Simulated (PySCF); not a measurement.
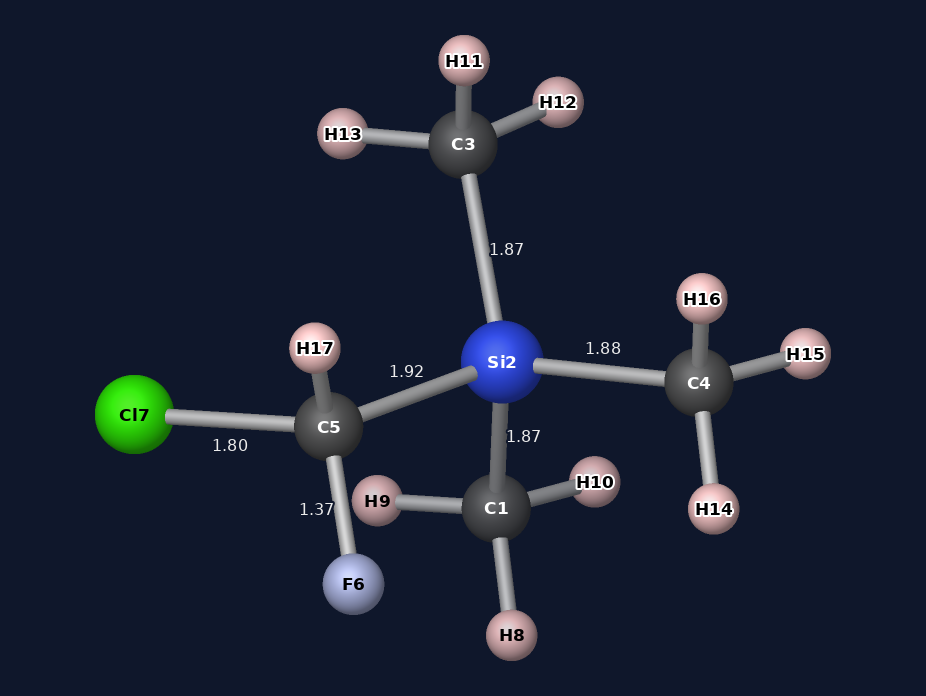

The numbers beside the sticks are distances in Å. Sticks don't show bond order. The geometry was computed by an optimisation with PBE0-D3(BJ)/def2-SVP. No frequency run is at hand to confirm it as a minimum.

> Assign a bond order to each marked bond.

C1–Si2 single; Si2–C3 single; Si2–C4 single; Si2–C5 single; C5–F6 single; C5–Cl7 single.

> Give the structure as SMILES.

C[Si](C)(C)[C@H](F)Cl

Run time: the PBE0-D3(BJ)/def2-SVP geometry optimisation behind this (17 atoms in its input) needed 2.5 min of wall time on one thread (processor not recorded).
